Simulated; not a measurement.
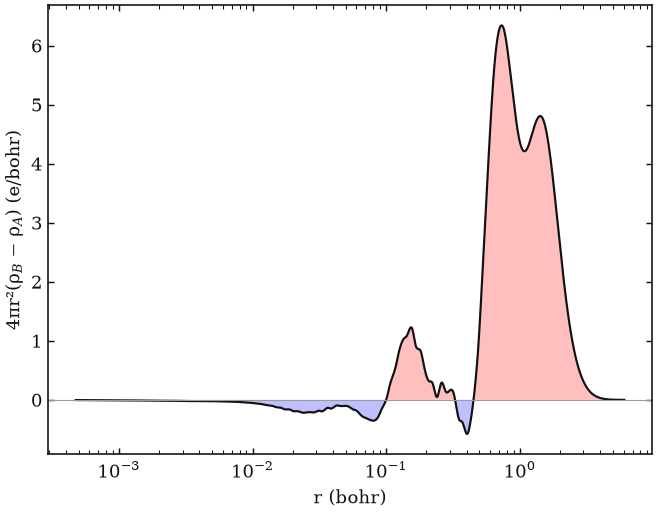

Two charge states of seaborgium were computed: Sg¹²⁺ in [Rn] 5f8; Sg⁴⁺ in [Rn] 5f14 6d2. The calculation used the in-house radial solver at this level: scalar-relativistic Kohn-Sham, PBEsol, spin-unpolarised, spherical densities, point nucleus.

The plot shows the radial density of run B less that of run A; on the logarithmic r axis, areas aren't charges.

> Which run is A and which is B? Where does the charge move?

A is Sg¹²⁺ in [Rn] 5f8; B is Sg⁴⁺ in [Rn] 5f14 6d2. B holds 8.1 electrons more than A where the difference is positive (most at r = 0.73 bohr) and hardly less anywhere, a net change of +8. The energy of B less that of A is −1116 eV.

Timing: of two timed runs behind this, the shorter took 0.23 s of wall time and the longer 0.24 s, on one thread (processor not recorded).
